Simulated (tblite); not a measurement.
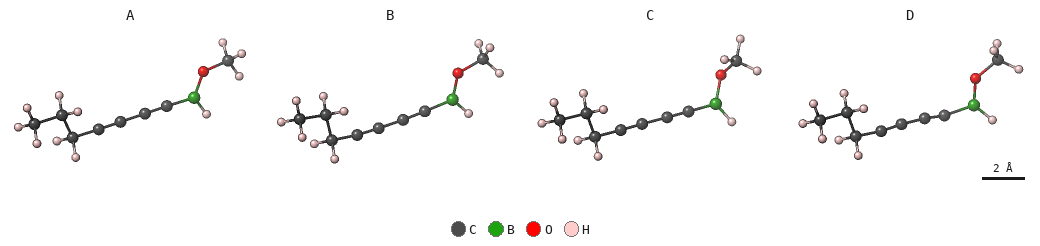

4 geometries from one relaxation of C$_{8}$H$_{11}$BO, in shuffled order. Style: ball-and-stick. Shown at a tilt.

Method: GFN2-xTB geometry optimisation, gas phase in tblite. 

Put them in the order of the run, from the start to the converged end.

C, D, B, A. They are steps 0, 23, 73, 156, at +1.053 eV, +0.327 eV, +0.037 eV relative to the last. Over 156 geometry steps the energy falls by 1.053 eV. An H atom moves most after the best rigid fit: 1.89 Å. Largest moves by element: H 1.89 Å, O 1.13 Å, C 0.71 Å, B 0.57 Å. Among the contacts that change: B–O 1.468 → 1.334 Å, C–C 1.409 → 1.357 Å, B–C 1.539 → 1.513 Å, C–H 1.120 → 1.095 Å. Among the angles between lasting bonds that change: B–O–C 108.8° → 124.6°, O–C–H 112.0° → 108.8°, C–B–O 120.5° → 117.8°. Among other motions, groups turn about B–O by about 90°, C–O by about 60°. Cost: 1.3 s on 1 thread of Arm Neoverse V1, on a shared host.
